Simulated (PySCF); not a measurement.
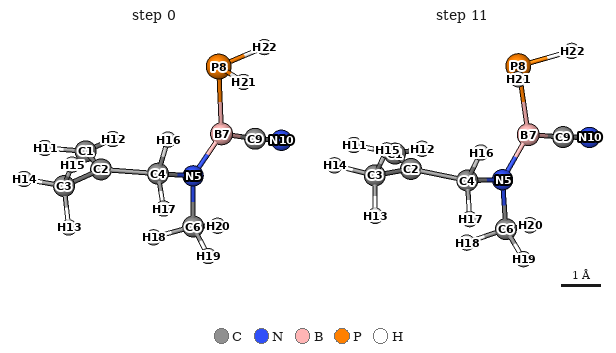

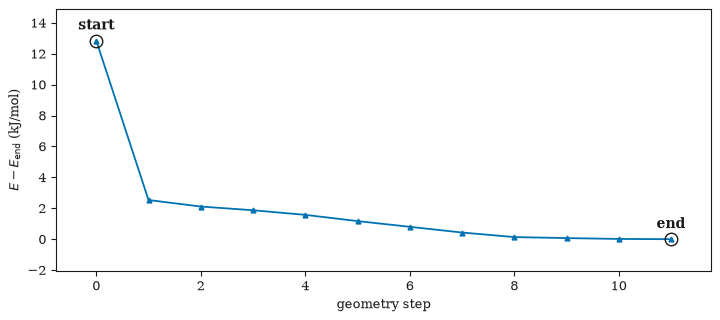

First and last geometry of a relaxation of C6H12BN2P, with the history of the run. Style: ball-and-stick. Shown at a tilt.

The start comes from GFN2-xTB.

Level of theory: PBE0-D3(BJ)/def2-SVP geometry optimisation, gas phase in PySCF. 

### Read the history and describe the run.

It converged. The energy falls by 12.9 kJ/mol in 11 geometry steps. The largest move after the best rigid fit is that of H21, 0.86 Å. Largest moves by element: H 0.86 Å, C 0.30 Å, P 0.25 Å, N 0.12 Å, B 0.04 Å. Some distances before and after: P8–H22 1.386 → 1.424 Å, P8–H21 1.389 → 1.426 Å, B7–C9 1.524 → 1.553 Å, C1–H11 1.076 → 1.093 Å. Bond angles that change, for instance: B7–P8–H21 95.8° → 99.3°, N5–B7–P8 122.2° → 125.3°, H21–P8–H22 92.7° → 95.6°. Among other motions, groups turn about B7–P8 by about 25°. The run took roughly 12 core-minutes on a shared host.
